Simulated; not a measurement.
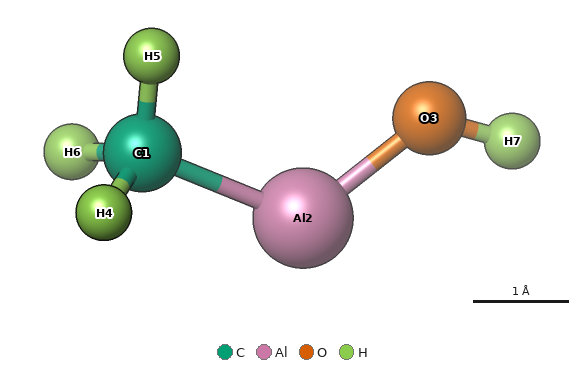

**Figure 1.** The input geometry (ball-and-stick view, seen at a tilt; atoms are numbered from 1 in the order of the input). Sticks mark near contacts. Bond lengths as drawn: Al–C 1.93 Å, Al–O 1.70 Å, C–H 1.09 Å and H–O 0.95 Å.

**CH4AlO: geometry relaxation**

The run: geometry relaxation of CH4AlO, multiplicity 2. Method and program: r2SCAN/def2-SVP, UKS.

Figures and captions count atoms from 1; the log counts them from 0 in places.

### Input file
```yaml
crystal:
  periodic: [false, false, false]
  atoms:
    - symbol: C
      position_ang: [-0.025110, 1.109820, -1.034090]
    - symbol: Al
      position_ang: [-0.001290, -0.302910, 0.285630]
    - symbol: O
      position_ang: [-0.933740, -0.131550, 1.694140]
    - symbol: H
      position_ang: [-0.226970, 0.712350, -2.032300]
    - symbol: H
      position_ang: [-0.780650, 1.863510, -0.803740]
    - symbol: H
      position_ang: [0.945840, 1.611200, -1.084700]
    - symbol: H
      position_ang: [-0.984140, -0.767250, 2.404460]
basis:
  gaussian:
    orbitals: def2-SVP
magnetization:
  spin_polarized: true
  initial_magnetization: 1
hamiltonian:
  xc: r2scan
relax: {}
```

Machine: 1 thread of Arm Neoverse V1, 24 GiB of memory available, shared host.

Launched with:
```bash
dft run job.yaml --threads 1 --pin off --max-ram 3480MiB --events-out events.jsonl --progress --plain --runs-dir runs
```

### Output
```
The last accepted step is kept in runs//last_step.txt (removed where the run ends without a failure and the disk answers)
Functional definition: r2SCAN
  name "r2SCAN"
  parameter k0 = 0.174
  parameter k1 = 0.065
  parameter a1 = 4.9479
  exchange = r2scan_x(k0 = k0, k1 = k1, a1 = a1)
  correlation = r2scan_c
726 factors; their error is unknown
mean field evaluation 1: about -9727.7048 eV, gradient 5.3e1 eV
mean field evaluation 2: about -9671.2630 eV, gradient 1.1e2 eV
mean field evaluation 4: about -9739.3258 eV, gradient 8.2e0 eV
mean field evaluation 8: about -9739.6404 eV, gradient 1.0e-1 eV
mean field evaluation 16: about -9739.6405 eV, gradient 4.1e-5 eV
mean field -9739.64047032 eV, -357.9251855190 hartree, gradient 4.1e-5 eV, S^2 0.752804; 0 other end points of the search recorded, 0 dependent functions left out
the calculation of the forces begins
reference -9739.64048444 eV, -357.9251860376 hartree; 16, 15 occupied and 50, 51 virtual orbitals, 726 factors
relax step   1: F+E_penalty+E_count = -9739.64047032 eV  Δ(F+E_penalty+E_count) = +0.000e0 eV  max|allowed force component| = 4.759e-1 eV/Å  Δτ_max = 0.0000 Å  (31 SCF iters, accepted)
these checks for a lower state are left out or cut short: starts, cluster_reference, orbital_swaps, neighbouring_geometries, increment
726 factors; their error is unknown
mean field -9739.65907739 eV, -357.9258693161 hartree, gradient 2.6e-5 eV, S^2 0.752929; 0 other end points of the search recorded, 0 dependent functions left out
the calculation of the forces begins
reference -9739.65909143 eV, -357.9258698320 hartree; 16, 15 occupied and 50, 51 virtual orbitals, 726 factors
relax step   2: F+E_penalty+E_count = -9739.65907739 eV  Δ(F+E_penalty+E_count) = -1.861e-2 eV  max|allowed force component| = 2.194e-1 eV/Å  Δτ_max = 0.0290 Å  (33 SCF iters, accepted)
these checks for a lower state are left out or cut short: starts, cluster_reference, orbital_swaps, neighbouring_geometries, increment
726 factors; their error is unknown
mean field -9739.66393277 eV, -357.9260477481 hartree, gradient 2.6e-5 eV, S^2 0.753080; 0 other end points of the search recorded, 0 dependent functions left out
the calculation of the forces begins
reference -9739.66394674 eV, -357.9260482612 hartree; 16, 15 occupied and 50, 51 virtual orbitals, 726 factors
relax step   3: F+E_penalty+E_count = -9739.66393277 eV  Δ(F+E_penalty+E_count) = -4.855e-3 eV  max|allowed force component| = 3.161e-2 eV/Å  Δτ_max = 0.0291 Å  (33 SCF iters, accepted)
these checks for a lower state are left out or cut short: starts, cluster_reference, orbital_swaps, neighbouring_geometries, increment
726 factors; their error is unknown
mean field evaluation 32: about -9739.6639 eV, gradient 1.4e-1 eV
mean field -9739.66403647 eV, -357.9260515588 hartree, gradient 1.7e-5 eV, S^2 0.753086; 0 other end points of the search recorded, 0 dependent functions left out
the calculation of the forces begins
reference -9739.66405043 eV, -357.9260520718 hartree; 16, 15 occupied and 50, 51 virtual orbitals, 726 factors
relax step   4: F+E_penalty+E_count = -9739.66403647 eV  Δ(F+E_penalty+E_count) = -1.037e-4 eV  max|allowed force component| = 8.191e-3 eV/Å  Δτ_max = 0.0055 Å  (27 SCF iters, accepted)
```

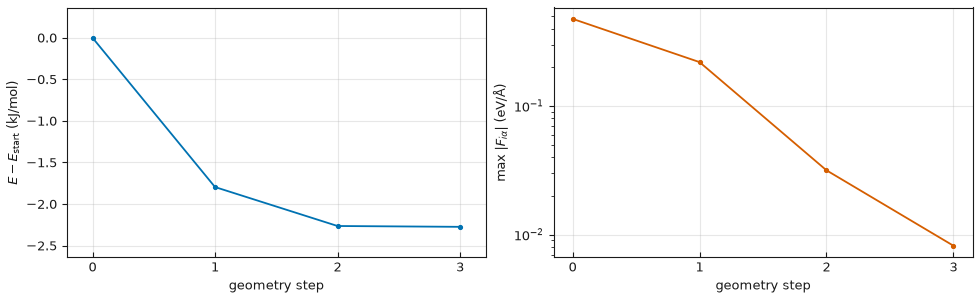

**Figure 2.** Progress of the relaxation, step by step (the first geometry is step 0 here and step 1 in the log).

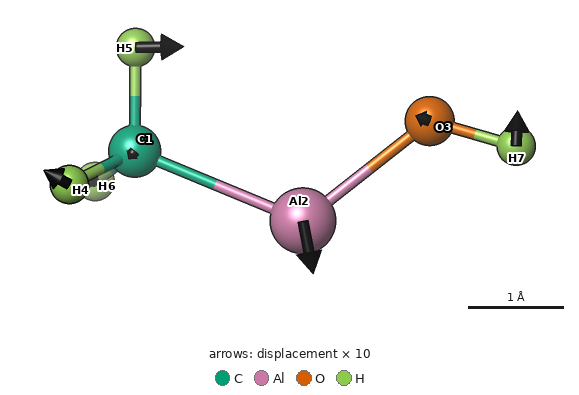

**Figure 3.** The starting structure with the displacements as black arrows, magnified 10 times (ball-and-stick view, seen on its broad side). The two geometries are laid on each other by the best rigid fit. Al2 moves most after the best rigid fit: 0.058 Å. By element the largest moves are Al 0.058 Å, H 0.052 Å, O 0.017 Å, C 0.011 Å. Among the contacts that change: C1–Al2 1.933 → 1.968 Å, Al2–O3 1.698 → 1.717 Å, C1–H4 1.093 → 1.103 Å, O3–H7 0.955 → 0.962 Å. Among the angles that change: C1–Al2–O3 119.1° → 115.8°. Over 3 geometry steps the energy falls by 2.27 kJ/mol. The largest force component goes from 0.48 to 0.0082 eV/Å. (Atoms are counted from 1 in the order of the input.)

```
726 factors; their error is unknown
mean field -9739.66403647 eV, -357.9260515588 hartree, gradient 1.9e-5 eV, S^2 0.753086; 1 other end points of the search recorded, 0 dependent functions left out
the calculation of the forces begins
reference -9739.66405043 eV, -357.9260520718 hartree; 16, 15 occupied and 50, 51 virtual orbitals, 726 factors
Total energy: -9739.66405043 eV, -357.9260520718 hartree
Atom 0 at    -0.018873     1.105929    -1.042341 Å, force     0.003884     0.004406    -0.008191 eV/Å
Atom 1 at     0.035408    -0.347698     0.283486 Å, force    -0.000508    -0.002506     0.003964 eV/Å
Atom 2 at    -0.936924    -0.122051     1.680796 Å, force    -0.007934     0.007710     0.002237 eV/Å
Atom 3 at    -0.237011     0.731665    -2.056262 Å, force     0.000537     0.002597     0.007819 eV/Å
Atom 4 at    -0.793655     1.839063    -0.759709 Å, force     0.004477    -0.006050     0.001255 eV/Å
Atom 5 at     0.952716     1.627059    -1.091971 Å, force    -0.007557    -0.003300     0.000447 eV/Å
Atom 6 at    -1.007722    -0.738796     2.415402 Å, force     0.007100    -0.002857    -0.007532 eV/Å
Dipole moment:     0.061402    -0.157950     0.058163 e Å
```

### Trajectory as extended XYZ (Å, eV, eV/Å), 4 frames, from step=1 to step=4
```
7
Properties=species:S:1:pos:R:3:forces:R:3 step=1 energy=-9739.64047
C    -0.0251    1.1098   -1.0341   -0.0089   0.0966  -0.0893
Al   -0.0013   -0.3029    0.2856    0.3458  -0.4759  -0.1020
O    -0.9337   -0.1316    1.6941   -0.2666   0.3434   0.1095
H    -0.2270    0.7124   -2.0323   -0.0532  -0.1148  -0.2999
H    -0.7806    1.8635   -0.8037   -0.2905   0.2579   0.1070
H     0.9458    1.6112   -1.0847    0.3054   0.1295  -0.0127
H    -0.9841   -0.7672    2.4045   -0.0320  -0.2367   0.2873
7
Properties=species:S:1:pos:R:3:forces:R:3 step=2 energy=-9739.65908
C    -0.0239    1.1089   -1.0368   -0.0106   0.1064  -0.1059
Al    0.0155   -0.3265    0.2845    0.1818  -0.2194  -0.0813
O    -0.9344   -0.1284    1.6878   -0.1602   0.1017   0.1670
H    -0.2305    0.7195   -2.0449   -0.0131  -0.0229  -0.0781
H    -0.7898    1.8590   -0.7876   -0.0702   0.0445   0.0451
H     0.9513    1.6177   -1.0863    0.0804   0.0339  -0.0034
H    -0.9943   -0.7551    2.4127   -0.0079  -0.0443   0.0566
7
Properties=species:S:1:pos:R:3:forces:R:3 step=3 energy=-9739.66393
C    -0.0197    1.1063   -1.0420    0.0026   0.0193  -0.0316
Al    0.0334   -0.3480    0.2836    0.0001   0.0017  -0.0006
O    -0.9375   -0.1245    1.6820   -0.0100   0.0021   0.0161
H    -0.2351    0.7322   -2.0572   -0.0002   0.0025   0.0254
H    -0.7940    1.8426   -0.7640    0.0153  -0.0219   0.0040
H     0.9529    1.6263   -1.0916   -0.0157  -0.0089   0.0080
H    -1.0059   -0.7398    2.4184    0.0079   0.0052  -0.0213
7
Properties=species:S:1:pos:R:3:forces:R:3 step=4 energy=-9739.66404
C    -0.0189    1.1059   -1.0423    0.0039   0.0044  -0.0082
Al    0.0354   -0.3477    0.2835   -0.0005  -0.0025   0.0040
O    -0.9369   -0.1221    1.6808   -0.0079   0.0077   0.0022
H    -0.2370    0.7317   -2.0563    0.0005   0.0026   0.0078
H    -0.7937    1.8391   -0.7597    0.0045  -0.0060   0.0013
H     0.9527    1.6271   -1.0920   -0.0076  -0.0033   0.0004
H    -1.0077   -0.7388    2.4154    0.0071  -0.0029  -0.0075
```

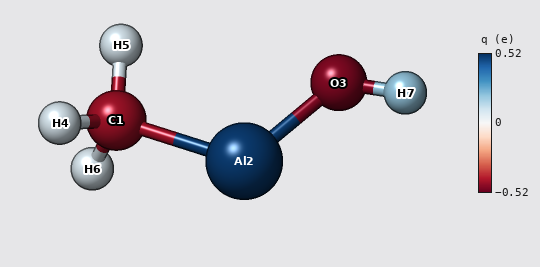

**Figure 4.** Mulliken charges, as the colour of each atom (ball-and-stick view, seen at a tilt; atoms are numbered from 1 in the order of the input). By element: C −0.44, Al +0.49, O −0.48 and H +0.07 to +0.20 e.

### Key numbers

- outcome: converged
- total energy: −357.926052 hartree
- basis functions: 66
- largest force: 0.011 eV/Å
- ⟨S²⟩: 0.753
- SCF solution under orbital rotations: stable
- dipole moment: 0.86 D
- wall time: 25 s
- peak memory: 0.18 GiB
